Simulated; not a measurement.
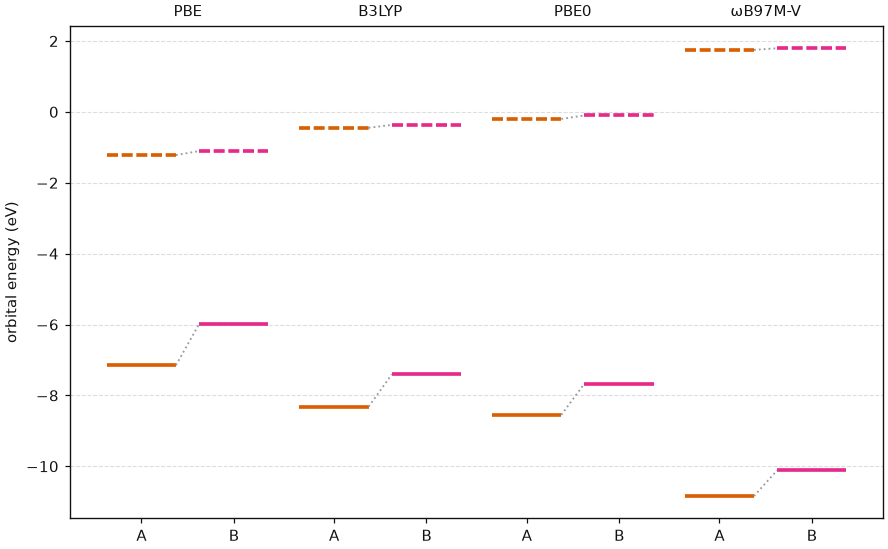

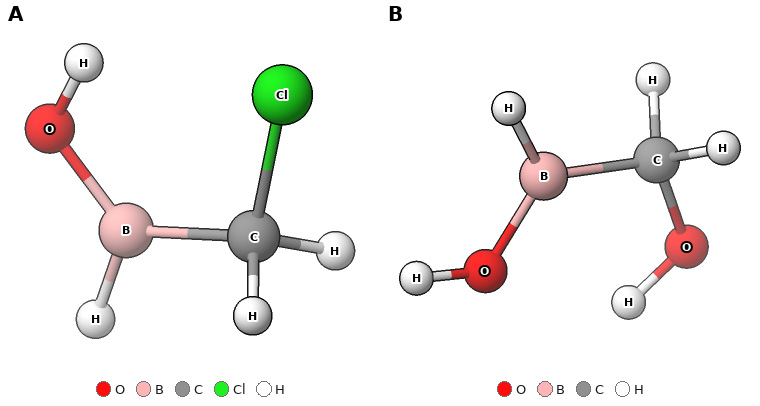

One change: A, CH₄BClO (SMILES OBCCl), becomes B, CH₅BO₂ (SMILES OBCO). Cl on C is replaced by OH. HOMO (solid) and LUMO (dashed) computed in def2-TZVPP at PBE0-D4/def2-TZVP geometries, both minima by their frequencies, gas phase. Empty levels above zero depend strongly on the basis.

Question: What does the change do to HOMO and LUMO?

Answer: PBE: the HOMO rises by 1.16 eV, the LUMO rises by 0.11 eV, and the separation goes from 5.93 to 4.88 eV. B3LYP: the HOMO rises by 0.91 eV, the LUMO rises by 0.08 eV, and the separation goes from 7.87 to 7.04 eV. PBE0: the HOMO rises by 0.89 eV, the LUMO rises by 0.10 eV, and the separation goes from 8.35 to 7.56 eV. ωB97M-V: the HOMO rises by 0.73 eV, the LUMO rises by 0.05 eV, and the separation goes from 12.59 to 11.91 eV.

Question: Do the functionals agree on the effect?

Answer: They agree on the direction for both levels; the HOMO shift lies between 0.73 and 1.16 eV and the LUMO shift between 0.05 and 0.11 eV, while the separations themselves differ by up to 7.0 eV between functionals.

Note: one conformer of each flexible molecule.
